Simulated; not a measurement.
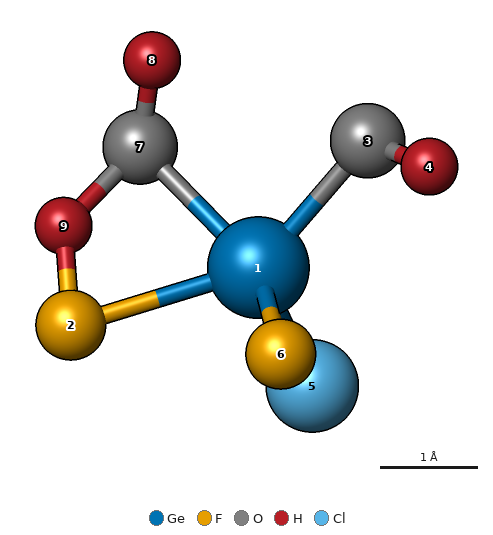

*The structure as given in the input (ball-and-stick view, seen at a tilt; atoms are numbered from 1 in the order of the input). Sticks mark near contacts.*

Bond lengths as drawn: Cl–Ge 2.12 Å, F–Ge 1.73 to 2.03 Å, F–H 1.13 Å, Ge–O 1.77 to 1.89 Å and H–O 0.97 to 1.22 Å.

**Molecular dynamics of GeH3ClO2F2 (part 1 of 3)**

The run: molecular dynamics of GeH3ClO2F2. Method and program: RKS PBE0/def2-SVP.

It belongs to a series of runs on one base structure; here: dynamics from the highest image of the converged band. Figures and captions count atoms from 1; the log counts them from 0 in places.

Output:
```
Engine: dft, x86_64-unknown-linux-gnu
Functional definition: PBE0
  parameter a = 0.25
  parameter kappa = 0.804
  parameter beta = 0.06672455060314922
  exchange = (1 - a)*pbe_x(kappa = kappa, mu = beta*pi^2/3) + a*exact_x
  correlation = pbe_c(beta = beta)
1228 factors; integrals over basis functions are off by at most 2.8e-4 eV
mean field evaluation 1: about -78573.3020 eV, gradient 7.1e1 eV
mean field evaluation 2: about -78562.3617 eV, gradient 1.1e2 eV
mean field evaluation 4: about -78581.5054 eV, gradient 4.0e0 eV
mean field evaluation 8: about -78581.5491 eV, gradient 1.0e-1 eV
mean field evaluation 16: about -78581.5491 eV, gradient 2.3e-5 eV
mean field -78581.54913618 eV, -2887.8186662676 hartree, gradient 2.3e-5 eV, S^2 0.000000; 0 other end points of the search recorded, 0 dependent functions left out
the calculation of the forces begins
reference -78581.54915839 eV, -2887.8186670838 hartree; 43, 43 occupied and 78, 78 virtual orbitals, 1228 factors
md step     0: t =     0.00 fs  T =   100.0 K  F+E_penalty+E_count = -78581.54913618 eV  E_kin = 0.090482 eV  conserved = -78581.45865418 eV  (27 SCF iters)
these checks for a lower state are left out or cut short: starts, cluster_reference, orbital_swaps, neighbouring_geometries, increment
1228 factors; integrals over basis functions are off by at most 2.8e-4 eV
mean field -78581.54717299 eV, -2887.8185941215 hartree, gradient 1.3e-5 eV, S^2 0.000000; 0 other end points of the search recorded, 0 dependent functions left out
the calculation of the forces begins
reference -78581.54719518 eV, -2887.8185949372 hartree; 43, 43 occupied and 78, 78 virtual orbitals, 1228 factors
md step     1: t =     0.50 fs  T =    97.9 K  F+E_penalty+E_count = -78581.54717299 eV  E_kin = 0.088569 eV  conserved = -78581.45860353 eV  (31 SCF iters)
[... from here on the SCF iterations and repeated set-up lines of each step are left out, up to the last step ...]
md step     2: t =     1.00 fs  T =    92.4 K  F+E_penalty+E_count = -78581.54206943 eV  E_kin = 0.083602 eV  conserved = -78581.45846714 eV  (31 SCF iters)
md step     3: t =     1.50 fs  T =    85.8 K  F+E_penalty+E_count = -78581.53594368 eV  E_kin = 0.077630 eV  conserved = -78581.45831401 eV  (31 SCF iters)
md step     4: t =     2.00 fs  T =    80.6 K  F+E_penalty+E_count = -78581.53116590 eV  E_kin = 0.072943 eV  conserved = -78581.45822308 eV  (24 SCF iters)
md step     5: t =     2.50 fs  T =    78.4 K  F+E_penalty+E_count = -78581.52914618 eV  E_kin = 0.070908 eV  conserved = -78581.45823841 eV  (24 SCF iters)
md step     6: t =     3.00 fs  T =    78.8 K  F+E_penalty+E_count = -78581.52965887 eV  E_kin = 0.071315 eV  conserved = -78581.45834393 eV  (24 SCF iters)
md step     7: t =     3.50 fs  T =    80.2 K  F+E_penalty+E_count = -78581.53108244 eV  E_kin = 0.072606 eV  conserved = -78581.45847625 eV  (24 SCF iters)
md step     8: t =     4.00 fs  T =    80.5 K  F+E_penalty+E_count = -78581.53136818 eV  E_kin = 0.072805 eV  conserved = -78581.45856356 eV  (31 SCF iters)
md step     9: t =     4.50 fs  T =    78.0 K  F+E_penalty+E_count = -78581.52915304 eV  E_kin = 0.070591 eV  conserved = -78581.45856236 eV  (31 SCF iters)
md step    10: t =     5.00 fs  T =    72.9 K  F+E_penalty+E_count = -78581.52444651 eV  E_kin = 0.065973 eV  conserved = -78581.45847393 eV  (32 SCF iters)
md step    11: t =     5.50 fs  T =    66.6 K  F+E_penalty+E_count = -78581.51861697 eV  E_kin = 0.060276 eV  conserved = -78581.45834115 eV  (31 SCF iters)
md step    12: t =     6.00 fs  T =    61.3 K  F+E_penalty+E_count = -78581.51372499 eV  E_kin = 0.055496 eV  conserved = -78581.45822925 eV  (25 SCF iters)
md step    13: t =     6.50 fs  T =    58.9 K  F+E_penalty+E_count = -78581.51150493 eV  E_kin = 0.053308 eV  conserved = -78581.45819691 eV  (25 SCF iters)
md step    14: t =     7.00 fs  T =    59.9 K  F+E_penalty+E_count = -78581.51245701 eV  E_kin = 0.054191 eV  conserved = -78581.45826611 eV  (26 SCF iters)
md step    15: t =     7.50 fs  T =    63.1 K  F+E_penalty+E_count = -78581.51551555 eV  E_kin = 0.057108 eV  conserved = -78581.45840768 eV  (31 SCF iters)
md step    16: t =     8.00 fs  T =    66.3 K  F+E_penalty+E_count = -78581.51851027 eV  E_kin = 0.059958 eV  conserved = -78581.45855192 eV  (31 SCF iters)
md step    17: t =     8.50 fs  T =    67.0 K  F+E_penalty+E_count = -78581.51923303 eV  E_kin = 0.060607 eV  conserved = -78581.45862595 eV  (31 SCF iters)
md step    18: t =     9.00 fs  T =    64.1 K  F+E_penalty+E_count = -78581.51656896 eV  E_kin = 0.057979 eV  conserved = -78581.45858971 eV  (28 SCF iters)
md step    19: t =     9.50 fs  T =    58.2 K  F+E_penalty+E_count = -78581.51110880 eV  E_kin = 0.052649 eV  conserved = -78581.45845941 eV  (31 SCF iters)
md step    20: t =    10.00 fs  T =    51.5 K  F+E_penalty+E_count = -78581.50489101 eV  E_kin = 0.046589 eV  conserved = -78581.45830162 eV  (31 SCF iters)
md step    21: t =    10.50 fs  T =    46.6 K  F+E_penalty+E_count = -78581.50037267 eV  E_kin = 0.042175 eV  conserved = -78581.45819786 eV  (25 SCF iters)
md step    22: t =    11.00 fs  T =    45.3 K  F+E_penalty+E_count = -78581.49917827 eV  E_kin = 0.040981 eV  conserved = -78581.45819728 eV  (26 SCF iters)
md step    23: t =    11.50 fs  T =    47.6 K  F+E_penalty+E_count = -78581.50134325 eV  E_kin = 0.043054 eV  conserved = -78581.45828924 eV  (25 SCF iters)
md step    24: t =    12.00 fs  T =    52.0 K  F+E_penalty+E_count = -78581.50546598 eV  E_kin = 0.047051 eV  conserved = -78581.45841514 eV  (25 SCF iters)
md step    25: t =    12.50 fs  T =    56.5 K  F+E_penalty+E_count = -78581.50960014 eV  E_kin = 0.051094 eV  conserved = -78581.45850663 eV  (25 SCF iters)
md step    26: t =    13.00 fs  T =    59.5 K  F+E_penalty+E_count = -78581.51231542 eV  E_kin = 0.053795 eV  conserved = -78581.45852071 eV  (26 SCF iters)
md step    27: t =    13.50 fs  T =    60.7 K  F+E_penalty+E_count = -78581.51337748 eV  E_kin = 0.054922 eV  conserved = -78581.45845581 eV  (25 SCF iters)
md step    28: t =    14.00 fs  T =    61.3 K  F+E_penalty+E_count = -78581.51378663 eV  E_kin = 0.055439 eV  conserved = -78581.45834776 eV  (25 SCF iters)
md step    29: t =    14.50 fs  T =    63.0 K  F+E_penalty+E_count = -78581.51521576 eV  E_kin = 0.056961 eV  conserved = -78581.45825482 eV  (25 SCF iters)
md step    30: t =    15.00 fs  T =    67.3 K  F+E_penalty+E_count = -78581.51909672 eV  E_kin = 0.060864 eV  conserved = -78581.45823292 eV  (25 SCF iters)
md step    31: t =    15.50 fs  T =    74.5 K  F+E_penalty+E_count = -78581.52575844 eV  E_kin = 0.067454 eV  conserved = -78581.45830484 eV  (25 SCF iters)
md step    32: t =    16.00 fs  T =    83.6 K  F+E_penalty+E_count = -78581.53407326 eV  E_kin = 0.075628 eV  conserved = -78581.45844549 eV  (24 SCF iters)
md step    33: t =    16.50 fs  T =    92.0 K  F+E_penalty+E_count = -78581.54186167 eV  E_kin = 0.083273 eV  conserved = -78581.45858829 eV  (31 SCF iters)
md step    34: t =    17.00 fs  T =    97.6 K  F+E_penalty+E_count = -78581.54692441 eV  E_kin = 0.088265 eV  conserved = -78581.45865909 eV  (31 SCF iters)
md step    35: t =    17.50 fs  T =    99.0 K  F+E_penalty+E_count = -78581.54818412 eV  E_kin = 0.089568 eV  conserved = -78581.45861604 eV  (31 SCF iters)
md step    36: t =    18.00 fs  T =    97.1 K  F+E_penalty+E_count = -78581.54632000 eV  E_kin = 0.087844 eV  conserved = -78581.45847594 eV  (31 SCF iters)
md step    37: t =    18.50 fs  T =    94.2 K  F+E_penalty+E_count = -78581.54350858 eV  E_kin = 0.085201 eV  conserved = -78581.45830710 eV  (26 SCF iters)
md step    38: t =    19.00 fs  T =    93.0 K  F+E_penalty+E_count = -78581.54236532 eV  E_kin = 0.084171 eV  conserved = -78581.45819420 eV  (24 SCF iters)
md step    39: t =    19.50 fs  T =    95.5 K  F+E_penalty+E_count = -78581.54464382 eV  E_kin = 0.086454 eV  conserved = -78581.45818972 eV  (28 SCF iters)
md step    40: t =    20.00 fs  T =   101.8 K  F+E_penalty+E_count = -78581.55042627 eV  E_kin = 0.092140 eV  conserved = -78581.45828615 eV  (25 SCF iters)
md step    41: t =    20.50 fs  T =   110.3 K  F+E_penalty+E_count = -78581.55822706 eV  E_kin = 0.099800 eV  conserved = -78581.45842665 eV  (32 SCF iters)
md step    42: t =    21.00 fs  T =   118.6 K  F+E_penalty+E_count = -78581.56585521 eV  E_kin = 0.107312 eV  conserved = -78581.45854293 eV  (31 SCF iters)
md step    43: t =    21.50 fs  T =   124.8 K  F+E_penalty+E_count = -78581.57147973 eV  E_kin = 0.112891 eV  conserved = -78581.45858860 eV  (31 SCF iters)
md step    44: t =    22.00 fs  T =   128.0 K  F+E_penalty+E_count = -78581.57437051 eV  E_kin = 0.115816 eV  conserved = -78581.45855419 eV  (31 SCF iters)
md step    45: t =    22.50 fs  T =   128.9 K  F+E_penalty+E_count = -78581.57506232 eV  E_kin = 0.116597 eV  conserved = -78581.45846522 eV  (31 SCF iters)
md step    46: t =    23.00 fs  T =   128.9 K  F+E_penalty+E_count = -78581.57495755 eV  E_kin = 0.116587 eV  conserved = -78581.45837039 eV  (31 SCF iters)
md step    47: t =    23.50 fs  T =   129.6 K  F+E_penalty+E_count = -78581.57556184 eV  E_kin = 0.117241 eV  conserved = -78581.45832060 eV  (32 SCF iters)
md step    48: t =    24.00 fs  T =   131.9 K  F+E_penalty+E_count = -78581.57769062 eV  E_kin = 0.119348 eV  conserved = -78581.45834306 eV  (31 SCF iters)
md step    49: t =    24.50 fs  T =   135.5 K  F+E_penalty+E_count = -78581.58105362 eV  E_kin = 0.122630 eV  conserved = -78581.45842320 eV  (31 SCF iters)
md step    50: t =    25.00 fs  T =   139.2 K  F+E_penalty+E_count = -78581.58448527 eV  E_kin = 0.125977 eV  conserved = -78581.45850861 eV  (31 SCF iters)
md step    51: t =    25.50 fs  T =   141.7 K  F+E_penalty+E_count = -78581.58673391 eV  E_kin = 0.128192 eV  conserved = -78581.45854197 eV  (31 SCF iters)
md step    52: t =    26.00 fs  T =   142.4 K  F+E_penalty+E_count = -78581.58734195 eV  E_kin = 0.128847 eV  conserved = -78581.45849519 eV  (31 SCF iters)
md step    53: t =    26.50 fs  T =   142.2 K  F+E_penalty+E_count = -78581.58707376 eV  E_kin = 0.128685 eV  conserved = -78581.45838905 eV  (31 SCF iters)
md step    54: t =    27.00 fs  T =   142.9 K  F+E_penalty+E_count = -78581.58759137 eV  E_kin = 0.129307 eV  conserved = -78581.45828412 eV  (24 SCF iters)
md step    55: t =    27.50 fs  T =   146.2 K  F+E_penalty+E_count = -78581.59052260 eV  E_kin = 0.132277 eV  conserved = -78581.45824593 eV  (24 SCF iters)
md step    56: t =    28.00 fs  T =   152.7 K  F+E_penalty+E_count = -78581.59645528 eV  E_kin = 0.138150 eV  conserved = -78581.45830490 eV  (25 SCF iters)
md step    57: t =    28.50 fs  T =   161.4 K  F+E_penalty+E_count = -78581.60447324 eV  E_kin = 0.146038 eV  conserved = -78581.45843521 eV  (31 SCF iters)
md step    58: t =    29.00 fs  T =   170.2 K  F+E_penalty+E_count = -78581.61253718 eV  E_kin = 0.153965 eV  conserved = -78581.45857247 eV  (28 SCF iters)
md step    59: t =    29.50 fs  T =   176.6 K  F+E_penalty+E_count = -78581.61847629 eV  E_kin = 0.159827 eV  conserved = -78581.45864970 eV  (31 SCF iters)
md step    60: t =    30.00 fs  T =   179.5 K  F+E_penalty+E_count = -78581.62103552 eV  E_kin = 0.162406 eV  conserved = -78581.45862949 eV  (31 SCF iters)
md step    61: t =    30.50 fs  T =   179.0 K  F+E_penalty+E_count = -78581.62047726 eV  E_kin = 0.161961 eV  conserved = -78581.45851611 eV  (31 SCF iters)
md step    62: t =    31.00 fs  T =   177.0 K  F+E_penalty+E_count = -78581.61852780 eV  E_kin = 0.160177 eV  conserved = -78581.45835129 eV  (32 SCF iters)
md step    63: t =    31.50 fs  T =   176.3 K  F+E_penalty+E_count = -78581.61772343 eV  E_kin = 0.159523 eV  conserved = -78581.45820040 eV  (31 SCF iters)
md step    64: t =    32.00 fs  T =   179.3 K  F+E_penalty+E_count = -78581.62038219 eV  E_kin = 0.162252 eV  conserved = -78581.45813028 eV  (25 SCF iters)
md step    65: t =    32.50 fs  T =   187.2 K  F+E_penalty+E_count = -78581.62756539 eV  E_kin = 0.169385 eV  conserved = -78581.45818082 eV  (31 SCF iters)
md step    66: t =    33.00 fs  T =   199.1 K  F+E_penalty+E_count = -78581.63847728 eV  E_kin = 0.180136 eV  conserved = -78581.45834126 eV  (31 SCF iters)
md step    67: t =    33.50 fs  T =   212.3 K  F+E_penalty+E_count = -78581.65065331 eV  E_kin = 0.192105 eV  conserved = -78581.45854875 eV  (31 SCF iters)
md step    68: t =    34.00 fs  T =   223.5 K  F+E_penalty+E_count = -78581.66094699 eV  E_kin = 0.202233 eV  conserved = -78581.45871411 eV  (31 SCF iters)
md step    69: t =    34.50 fs  T =   230.0 K  F+E_penalty+E_count = -78581.66691317 eV  E_kin = 0.208151 eV  conserved = -78581.45876259 eV  (31 SCF iters)
md step    70: t =    35.00 fs  T =   231.3 K  F+E_penalty+E_count = -78581.66795236 eV  E_kin = 0.209282 eV  conserved = -78581.45867004 eV  (32 SCF iters)
md step    71: t =    35.50 fs  T =   229.0 K  F+E_penalty+E_count = -78581.66565710 eV  E_kin = 0.207180 eV  conserved = -78581.45847731 eV  (31 SCF iters)
md step    72: t =    36.00 fs  T =   226.4 K  F+E_penalty+E_count = -78581.66314668 eV  E_kin = 0.204872 eV  conserved = -78581.45827441 eV  (31 SCF iters)
md step    73: t =    36.50 fs  T =   227.1 K  F+E_penalty+E_count = -78581.66365206 eV  E_kin = 0.205493 eV  conserved = -78581.45815858 eV  (31 SCF iters)
md step    74: t =    37.00 fs  T =   233.0 K  F+E_penalty+E_count = -78581.66900552 eV  E_kin = 0.210819 eV  conserved = -78581.45818646 eV  (31 SCF iters)
md step    75: t =    37.50 fs  T =   243.6 K  F+E_penalty+E_count = -78581.67877598 eV  E_kin = 0.220432 eV  conserved = -78581.45834431 eV  (31 SCF iters)
md step    76: t =    38.00 fs  T =   256.3 K  F+E_penalty+E_count = -78581.69049447 eV  E_kin = 0.231940 eV  conserved = -78581.45855470 eV  (31 SCF iters)
md step    77: t =    38.50 fs  T =   267.6 K  F+E_penalty+E_count = -78581.70085968 eV  E_kin = 0.242143 eV  conserved = -78581.45871657 eV  (27 SCF iters)
md step    78: t =    39.00 fs  T =   274.7 K  F+E_penalty+E_count = -78581.70730518 eV  E_kin = 0.248548 eV  conserved = -78581.45875671 eV  (31 SCF iters)
md step    79: t =    39.50 fs  T =   276.8 K  F+E_penalty+E_count = -78581.70913861 eV  E_kin = 0.250474 eV  conserved = -78581.45866426 eV  (31 SCF iters)
md step    80: t =    40.00 fs  T =   275.4 K  F+E_penalty+E_count = -78581.70772297 eV  E_kin = 0.249231 eV  conserved = -78581.45849147 eV  (31 SCF iters)
md step    81: t =    40.50 fs  T =   273.4 K  F+E_penalty+E_count = -78581.70568212 eV  E_kin = 0.247358 eV  conserved = -78581.45832412 eV  (31 SCF iters)
md step    82: t =    41.00 fs  T =   273.4 K  F+E_penalty+E_count = -78581.70558333 eV  E_kin = 0.247346 eV  conserved = -78581.45823767 eV  (31 SCF iters)
md step    83: t =    41.50 fs  T =   276.9 K  F+E_penalty+E_count = -78581.70877138 eV  E_kin = 0.250510 eV  conserved = -78581.45826133 eV  (31 SCF iters)
md step    84: t =    42.00 fs  T =   283.5 K  F+E_penalty+E_count = -78581.71490870 eV  E_kin = 0.256540 eV  conserved = -78581.45836858 eV  (31 SCF iters)
md step    85: t =    42.50 fs  T =   291.6 K  F+E_penalty+E_count = -78581.72237212 eV  E_kin = 0.263874 eV  conserved = -78581.45849818 eV  (31 SCF iters)
md step    86: t =    43.00 fs  T =   299.1 K  F+E_penalty+E_count = -78581.72919098 eV  E_kin = 0.270600 eV  conserved = -78581.45859063 eV  (31 SCF iters)
md step    87: t =    43.50 fs  T =   304.3 K  F+E_penalty+E_count = -78581.73396588 eV  E_kin = 0.275347 eV  conserved = -78581.45861847 eV  (31 SCF iters)
md step    88: t =    44.00 fs  T =   306.9 K  F+E_penalty+E_count = -78581.73631408 eV  E_kin = 0.277724 eV  conserved = -78581.45858995 eV  (31 SCF iters)
md step    89: t =    44.50 fs  T =   307.5 K  F+E_penalty+E_count = -78581.73676861 eV  E_kin = 0.278240 eV  conserved = -78581.45852840 eV  (31 SCF iters)
md step    90: t =    45.00 fs  T =   307.2 K  F+E_penalty+E_count = -78581.73641719 eV  E_kin = 0.277965 eV  conserved = -78581.45845184 eV  (31 SCF iters)
md step    91: t =    45.50 fs  T =   307.5 K  F+E_penalty+E_count = -78581.73658384 eV  E_kin = 0.278209 eV  conserved = -78581.45837470 eV  (31 SCF iters)
md step    92: t =    46.00 fs  T =   309.7 K  F+E_penalty+E_count = -78581.73853444 eV  E_kin = 0.280207 eV  conserved = -78581.45832793 eV  (31 SCF iters)
md step    93: t =    46.50 fs  T =   314.6 K  F+E_penalty+E_count = -78581.74297380 eV  E_kin = 0.284620 eV  conserved = -78581.45835336 eV  (31 SCF iters)
md step    94: t =    47.00 fs  T =   321.6 K  F+E_penalty+E_count = -78581.74945542 eV  E_kin = 0.290997 eV  conserved = -78581.45845889 eV  (31 SCF iters)
md step    95: t =    47.50 fs  T =   329.1 K  F+E_penalty+E_count = -78581.75632233 eV  E_kin = 0.297734 eV  conserved = -78581.45858827 eV  (28 SCF iters)
md step    96: t =    48.00 fs  T =   334.8 K  F+E_penalty+E_count = -78581.76157030 eV  E_kin = 0.302914 eV  conserved = -78581.45865600 eV  (31 SCF iters)
md step    97: t =    48.50 fs  T =   337.6 K  F+E_penalty+E_count = -78581.76412023 eV  E_kin = 0.305503 eV  conserved = -78581.45861723 eV  (31 SCF iters)
md step    98: t =    49.00 fs  T =   338.2 K  F+E_penalty+E_count = -78581.76448987 eV  E_kin = 0.305987 eV  conserved = -78581.45850259 eV  (31 SCF iters)
md step    99: t =    49.50 fs  T =   338.2 K  F+E_penalty+E_count = -78581.76435609 eV  E_kin = 0.305968 eV  conserved = -78581.45838851 eV  (31 SCF iters)
md step   100: t =    50.00 fs  T =   339.4 K  F+E_penalty+E_count = -78581.76542474 eV  E_kin = 0.307086 eV  conserved = -78581.45833844 eV  (31 SCF iters)
md step   101: t =    50.50 fs  T =   342.7 K  F+E_penalty+E_count = -78581.76847311 eV  E_kin = 0.310109 eV  conserved = -78581.45836410 eV  (31 SCF iters)
md step   102: t =    51.00 fs  T =   347.8 K  F+E_penalty+E_count = -78581.77314933 eV  E_kin = 0.314719 eV  conserved = -78581.45843060 eV  (32 SCF iters)
md step   103: t =    51.50 fs  T =   353.6 K  F+E_penalty+E_count = -78581.77847022 eV  E_kin = 0.319977 eV  conserved = -78581.45849275 eV  (31 SCF iters)
md step   104: t =    52.00 fs  T =   359.1 K  F+E_penalty+E_count = -78581.78349421 eV  E_kin = 0.324965 eV  conserved = -78581.45852914 eV  (31 SCF iters)
md step   105: t =    52.50 fs  T =   363.7 K  F+E_penalty+E_count = -78581.78766381 eV  E_kin = 0.329116 eV  conserved = -78581.45854737 eV  (31 SCF iters)
md step   106: t =    53.00 fs  T =   367.1 K  F+E_penalty+E_count = -78581.79073258 eV  E_kin = 0.332174 eV  conserved = -78581.45855832 eV  (31 SCF iters)
md step   107: t =    53.50 fs  T =   369.2 K  F+E_penalty+E_count = -78581.79263295 eV  E_kin = 0.334083 eV  conserved = -78581.45854975 eV  (31 SCF iters)
md step   108: t =    54.00 fs  T =   370.4 K  F+E_penalty+E_count = -78581.79364277 eV  E_kin = 0.335146 eV  conserved = -78581.45849716 eV  (31 SCF iters)
md step   109: t =    54.50 fs  T =   371.6 K  F+E_penalty+E_count = -78581.79468133 eV  E_kin = 0.336272 eV  conserved = -78581.45840918 eV  (31 SCF iters)
md step   110: t =    55.00 fs  T =   374.4 K  F+E_penalty+E_count = -78581.79711075 eV  E_kin = 0.338762 eV  conserved = -78581.45834889 eV  (32 SCF iters)
md step   111: t =    55.50 fs  T =   379.5 K  F+E_penalty+E_count = -78581.80179898 eV  E_kin = 0.343417 eV  conserved = -78581.45838164 eV  (31 SCF iters)
md step   112: t =    56.00 fs  T =   386.5 K  F+E_penalty+E_count = -78581.80820168 eV  E_kin = 0.349703 eV  conserved = -78581.45849826 eV  (31 SCF iters)
```

The PBE0/def2-SVP dynamics run behind this (9 atoms in its input) took 8.5 min of wall time on 4 threads of Intel Xeon Platinum 8259CL (Skylake/Cascade Lake), with a peak memory of 0.37 GiB. Command: `dft run input.yaml --threads 4 --pin off --max-ram 5120MiB --backend cpu --events-out ev --progress --plain --runs-dir out`. The host was shared, and the program was a development build.
